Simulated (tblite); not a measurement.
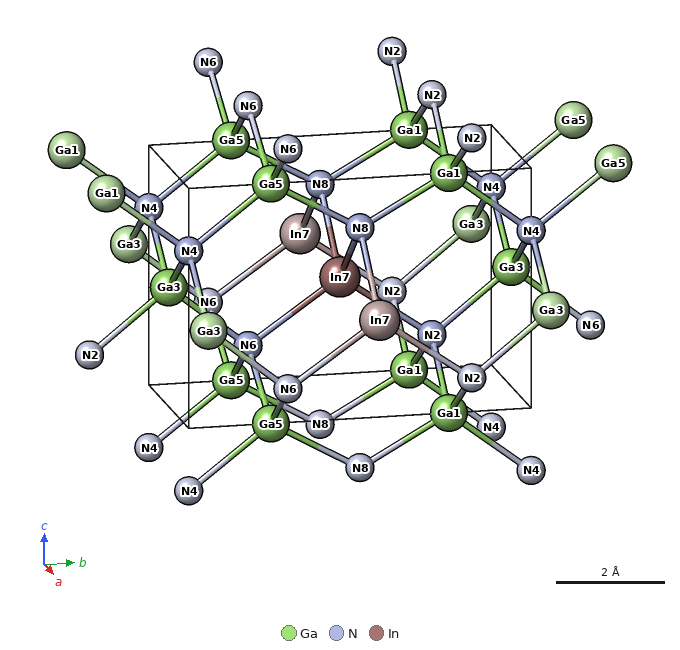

The input geometry (ball-and-stick view of the cell of the calculation, seen slightly off an axis; neighbours outside the cell are drawn fainter; atoms are numbered from 1 in the order of the input). An atom can appear more than once, as a periodic image. Near neighbours in the periodic cell (some may lie outside the picture): Ga has 4 N at 1.94 to 1.98 Å; N has 3 Ga at 1.94 to 1.96 Å and 1 In at 2.14 Å; N has 4 Ga at 1.98 Å; In has 4 N at 2.12 to 2.14 Å; N has 2 Ga at 1.95 Å and 2 In at 2.12 Å.

## Single-point calculation of InGa$_{3}$N$_{4}$

InGa$_{3}$N$_{4}$ (Pmm2, 8 atoms in the cell), computed with GFN1-xTB tight binding on a periodic cluster of cells at the zone centre (tblite 0.8.0).

The structure was built on a prototype by a generator; it need not be a known phase. The run did not end well. The geometry comes from this level: r2SCAN.

### The input
```python
import json
from ase import Atoms
from ase.build import make_supercell
from ase.units import Bohr, GPa, Hartree
from tblite.interface import Calculator

atoms = Atoms(['Ga', 'N', 'Ga', 'N', 'Ga', 'N', 'In', 'N'],
              cell=[[3.25611262, 0.0, 0.0], [0.0, 6.55335914, 0.0], [0.0, 0.0, 4.622276]],
              scaled_positions=[[0.0, 0.759891482, -0.000305821], [0.5, 0.768473759, 0.235612368], [0.5, 0.0, 0.497114582], [0.0, 0.0, 0.739660175], [0.0, 0.240108518, -0.000305821], [0.5, 0.231526241, 0.235612368], [0.5, 0.5, 0.498580536], [0.0, 0.5, 0.794031613]],
              pbc=True)
cluster = make_supercell(atoms, [[3, 0, 0], [0, 2, 0], [0, 0, 2]])
calc = Calculator('GFN1-xTB', cluster.numbers, cluster.positions / Bohr, lattice=cluster.cell[:] / Bohr, periodic=cluster.pbc)
calc.set('temperature', 0.02 / Hartree)
calc.set('max-iter', 150)
res = calc.singlepoint()
levels = res.get('orbital-energies') * Hartree
nv = round(res.get('orbital-occupations').sum() / 2)
cells = len(cluster) // len(atoms)
out = {'energy_per_cell': res.get('energy') * Hartree / cells, 'homo': levels[nv - 1], 'lumo': levels[nv],
       'stress': (-res.get('virial') * Hartree / cluster.get_volume() / GPa).tolist(), 'charges': res.get('charges')[:len(atoms)].tolist(), 'electrons': 2 * nv / cells}
json.dump(out, open('results.json', 'w'))
for key, value in out.items():
    print(key, value)
```

Run on 1 thread of Arm Neoverse V1, 24 GiB of memory available, shared host.

Launched with:
```bash
python run.py
```

### Log
```
------------------------------------------------------------
  cycle        total energy    energy error   density error
------------------------------------------------------------
      1     0.5451580280679E-01   0.0000000E+00   6.4680593E+00
------------------------------------------------------------

tblite.exceptions.TBLiteRuntimeError: (sygvd) failed to solve eigenvalue problem. info=97
```

### Outcome

```csv
quantity,value
outcome,ended with an error
space group (tolerance 0.01 Å),Pmm2 (25)
wall time,2.5 s
peak memory,0.13 GiB
```

### Diagnosis

The run ended with an error.
